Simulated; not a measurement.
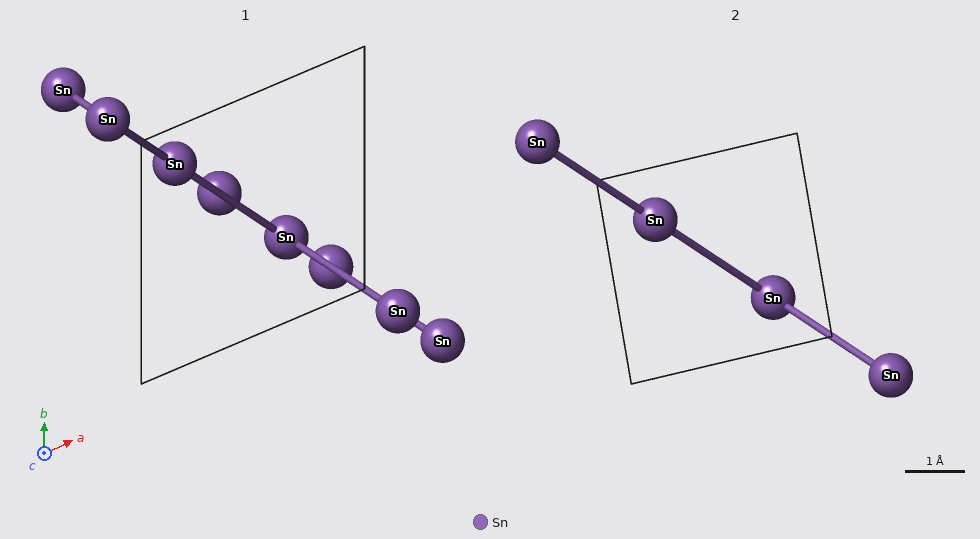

Two geometries of a crystal of Sn (built on the iodine_64 type) (coarse preliminary run), drawn at one scale. One is the start of a relaxation, the other its converged end. Style: ball-and-stick. Shown: the cell of the calculation, along the c axis.

Method: DFT PBEsol, scalar-relativistic, plane waves, PAW. Set-up: plane-wave cutoff 420 eV; k-point mesh 4 × 4 × 2; occupations gaussian; smearing width 0.1 eV; no spin polarisation; cell and atoms relaxed; force threshold 0.04 eV/Å; at most 70 steps.

Which geometry has the lower energy?

Structure 2 is the relaxed one. Case: iodine type (Cmce, No. 64). Over 15 accepted moves (16 points after the start) the energy falls by 749 meV per atom. The largest force component goes from 2.2 to 0.0011 eV/Å. The pressure goes from −2.49 to −0.01 GPa. The SCF was repeated once at an unchanged geometry on a basis and grid sized afresh for the cell, which shifted the energy by 0.6 meV per atom at most. The largest moves relative to the cell, 0.49 Å, are those of Sn atoms. The drawn cell changes as follows: a = b 4.158 → 3.535 Å (−15.0 %), c 9.352 → 8.288 Å (−11.4 %), γ 66.9° → 86.4°; the volume changes by −30.5 %. Among the contacts that change: Sn–Sn 4.269 → 3.296 Å, Sn–Sn 4.203 → 3.317 Å, Sn–Sn 3.885 → 3.196 Å, Sn–Sn 2.585 → 3.199 Å. New bonds form: Sn–Sn (3.88 → 3.20 Å), Sn–Sn (4.20 → 3.32 Å), Sn–Sn (4.27 → 3.30 Å). Among the angles between lasting bonds that change: Sn–Sn–Sn 105.2° → 81.1°, Sn–Sn–Sn 85.3° → 99.3°, Sn–Sn–Sn 169.5° → 179.6°. The space group (tolerance 0.01 Å) goes from Cmce (No. 64) to Cmme (No. 67).

Limits of the set-up: the k-point mesh is coarse for a cell with partly filled bands.

The PBEsol cell relaxation behind this (4 atoms in its input) needed 76 s of wall time on one thread (processor not recorded). The program was a development build.
